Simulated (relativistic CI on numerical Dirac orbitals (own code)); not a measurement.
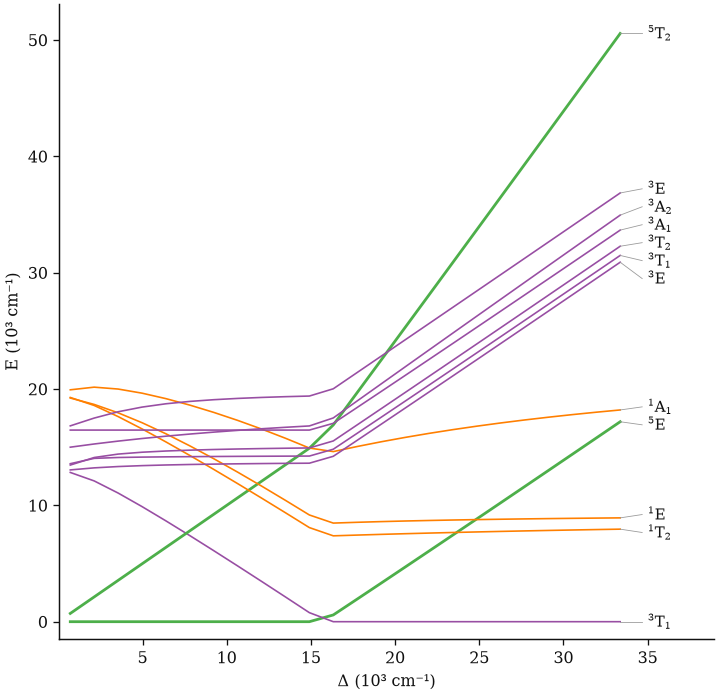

Energies of the terms of d⁴ in an octahedral field as Δ is swept, with B = 710 cm⁻¹, C = 2,520 cm⁻¹. Parametric ligand-field model of a d shell (Racah B and C, crystal field, no spin-orbit coupling), computed by exact diagonalisation. Parity subscripts are left off.

> Where does the ground state change, and which bands are spin-allowed?

The ground state changes: ⁵E from Δ = 710 cm⁻¹, then ³T₁ from Δ = 16,330 cm⁻¹. This is a change of spin, from S = 2.0 to S = 1.0, between Δ = 14,910 cm⁻¹ and Δ = 16,330 cm⁻¹. At Δ = 16,330 cm⁻¹ the lowest spin-allowed transitions from ³T₁ go to ³E at 14,200 cm⁻¹ (703 nm), ³T₁ at 14,800 cm⁻¹ (675 nm) and ³T₂ at 15,500 cm⁻¹ (644 nm).
